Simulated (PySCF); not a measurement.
**C₃H₅F₃: one change and its effect**

System: C₃H₅F₃ (1,2,3-trifluoropropane).
Method of the first run: GIAO PBE0/cc-pVDZ NMR shielding, non-relativistic, gas phase (PySCF 2.14.0).

The geometry comes from this level: PBE0-D3(BJ)/def2-SVP. Text and figures count atoms from 1; the logs count them from 0 in places.

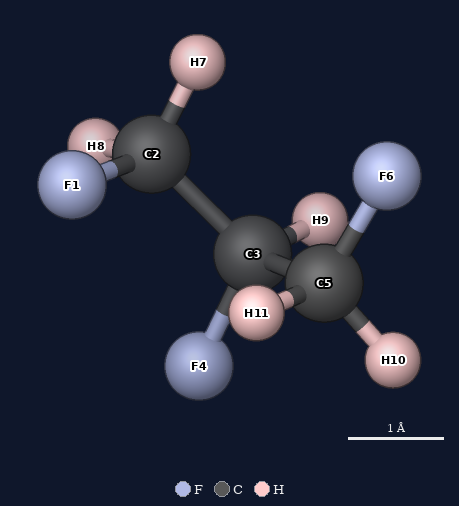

Figure 1. The input geometry (ball-and-stick view, seen at a tilt; atoms are numbered from 1 in the order of the input). Bond lengths as drawn: C–C 1.51 to 1.52 Å, C–F 1.37 to 1.38 Å and C–H 1.10 to 1.11 Å.

Input, the first run:
```
{"job": {"kind": "nmr", "xc": "PBE0", "basis": "cc-pVDZ", "pop": true}, "charge": 0, "multiplicity": 1}
F      0.327015     1.732568    -0.846858
C     -0.497098     0.647824    -0.987382
C     -0.518792    -0.173249     0.275079
F     -1.124285     0.531368     1.289166
C      0.865212    -0.558110     0.760460
F      1.465851    -1.348568    -0.183474
H     -0.131071     0.020525    -1.817130
H     -1.516815     0.999449    -1.216346
H     -1.108623    -1.087461     0.078529
H      0.785268    -1.109075     1.711123
H      1.465034     0.352736     0.915358
```

The first line tells a small driver script what to run in PySCF; the rest is the geometry in Å.

Hardware: 1 CPU thread, shared host.

Output (the first run):
```
coarse grid: 9616 points
cycle   1  E = -416.3333703239  dE =  6.629e-01  |g| = 7.448e-01  |ddm| = 5.567e+00
cycle   2  E = -416.2394161176  dE =  9.395e-02  |g| = 1.072e+00  |ddm| = 2.032e+00
cycle   3  E = -416.4229399440  dE = -1.835e-01  |g| = 5.593e-02  |ddm| = 1.223e+00
cycle   4  E = -416.4235125229  dE = -5.726e-04  |g| = 2.252e-02  |ddm| = 1.143e-01
cycle   5  E = -416.4236184445  dE = -1.059e-04  |g| = 6.082e-03  |ddm| = 4.103e-02
cycle   6  E = -416.4236234437  dE = -4.999e-06  |g| = 2.337e-03  |ddm| = 8.833e-03
final grid: 95296 points
cycle   7  E = -416.4302719820  dE = -2.740e-05  |g| = 8.582e-03  |ddm| = 4.464e-02
cycle   8  E = -416.4302583314  dE =  1.365e-05  |g| = 1.249e-02  |ddm| = 2.677e-02
cycle   9  E = -416.4302863405  dE = -2.801e-05  |g| = 6.131e-04  |ddm| = 1.504e-02
cycle  10  E = -416.4302864158  dE = -7.526e-08  |g| = 1.999e-04  |ddm| = 1.412e-03
cycle  11  E = -416.4302864237  dE = -7.906e-09  |g| = 2.756e-05  |ddm| = 3.233e-04
cycle  12  E = -416.4302864238  dE = -9.561e-11  |g| = 1.657e-05  |ddm| = 5.175e-05
converged SCF energy = -416.4302864238

GIAO shielding tensors (ppm)
atom      isotropic    diamagn.    paramagn.     s11        s22        s33       span
  0 F      444.716     470.558     -25.843    415.043    452.903    466.202     51.159
  1 C      118.893     244.526    -125.634     89.520    100.957    166.201     76.681
  2 C      108.383     246.352    -137.969     80.830     93.582    150.737     69.907
  3 F      413.614     470.097     -56.484    381.077    423.264    436.500     55.424
  4 C      122.102     244.440    -122.338     89.102     96.676    180.529     91.427
  5 F      441.462     470.484     -29.022    409.370    443.693    471.324     61.954
  6 H       26.949      29.654      -2.705     23.969     26.465     30.413      6.444
  7 H       26.730      28.291      -1.560     22.732     26.313     31.146      8.415
  8 H       27.226      30.555      -3.329     24.470     27.338     29.870      5.400
  9 H       27.044      28.494      -1.450     23.452     27.293     30.386      6.934
 10 H       26.710      29.668      -2.959     24.398     26.844     28.887      4.489
```

The input of the second run differs as follows (lines with − go, lines with + come):
```diff
-"basis": "cc-pVDZ"
+"basis": "aug-cc-pVDZ"
```

Predict how the results change.

The total energy of the second run is 26.3 kcal/mol lower, which measures the change of settings and not a stability. The HOMO goes from −9.13 to −9.48 eV. The LUMO goes from 1.92 to −0.06 eV. The dipole moment goes from 1.44 to 1.56 D. Of all shieldings, the largest change is that of F6, by −4.1 ppm. Diffuse functions give room to the loosely bound empty orbitals, which lowers the LUMO. The SCF takes 13 iterations against 12. The basis functions go from 109 to 183.

Output (the second run):
```
coarse grid: 9616 points
cycle   1  E = -416.3951353685  dE =  6.439e-01  |g| = 6.485e-01  |ddm| = 6.678e+00
cycle   2  E = -416.3119688615  dE =  8.317e-02  |g| = 9.810e-01  |ddm| = 1.763e+00
cycle   3  E = -416.4651553878  dE = -1.532e-01  |g| = 4.729e-02  |ddm| = 1.057e+00
cycle   4  E = -416.4655233585  dE = -3.680e-04  |g| = 1.519e-02  |ddm| = 9.381e-02
cycle   5  E = -416.4655593959  dE = -3.604e-05  |g| = 8.014e-03  |ddm| = 3.450e-02
cycle   6  E = -416.4655695420  dE = -1.015e-05  |g| = 1.534e-03  |ddm| = 9.453e-03
cycle   7  E = -416.4655699985  dE = -4.565e-07  |g| = 1.837e-04  |ddm| = 2.561e-03
final grid: 95296 points
cycle   8  E = -416.4722082600  dE = -3.263e-05  |g| = 8.940e-03  |ddm| = 1.207e-01
cycle   9  E = -416.4721940071  dE =  1.425e-05  |g| = 1.292e-02  |ddm| = 3.504e-02
cycle  10  E = -416.4722245733  dE = -3.057e-05  |g| = 9.710e-04  |ddm| = 1.708e-02
cycle  11  E = -416.4722247584  dE = -1.851e-07  |g| = 2.284e-04  |ddm| = 2.056e-03
cycle  12  E = -416.4722247676  dE = -9.216e-09  |g| = 4.259e-05  |ddm| = 3.823e-04
cycle  13  E = -416.4722247678  dE = -1.778e-10  |g| = 2.849e-05  |ddm| = 8.597e-05
converged SCF energy = -416.4722247678

GIAO shielding tensors (ppm)
atom      isotropic    diamagn.    paramagn.     s11        s22        s33       span
  0 F      443.494     469.561     -26.066    414.613    448.193    467.677     53.065
  1 C      118.161     220.183    -102.022     88.071     98.633    167.779     79.707
  2 C      108.256     214.214    -105.958     81.119     93.011    150.638     69.519
  3 F      409.839     474.776     -64.936    374.351    418.041    437.126     62.775
  4 C      121.319     219.337     -98.018     88.566     94.171    181.221     92.656
  5 F      437.397     470.051     -32.654    411.602    429.947    470.642     59.040
  6 H       26.710      27.753      -1.043     23.827     26.294     30.010      6.183
  7 H       26.653      26.440       0.213     22.552     26.269     31.139      8.587
  8 H       26.902      27.794      -0.891     24.097     27.014     29.596      5.499
  9 H       26.927      26.876       0.051     23.312     27.203     30.266      6.954
 10 H       26.586      27.131      -0.545     24.316     26.762     28.679      4.363
```

The two runs side by side:

```tsv
quantity	the first run	the second run
outcome	converged	converged
total energy (hartree)	−416.430286	−416.472225
HOMO (eV)	−9.13	−9.48
LUMO (eV)	1.92	−0.06
dipole moment (D)	1.44	1.56
shielding of F1 (ppm)	444.7	443.5
shielding of C2 (ppm)	118.9	118.2
shielding of F4 (ppm)	413.6	409.8
shielding of C5 (ppm)	122.1	121.3
shielding of F6 (ppm)	441.5	437.4
shielding of H7 (ppm)	26.9	26.7
shielding of H9 (ppm)	27.2	26.9
SCF iterations	12	13
basis functions	109	183
wall time (shared host)	12 s	27 s
```
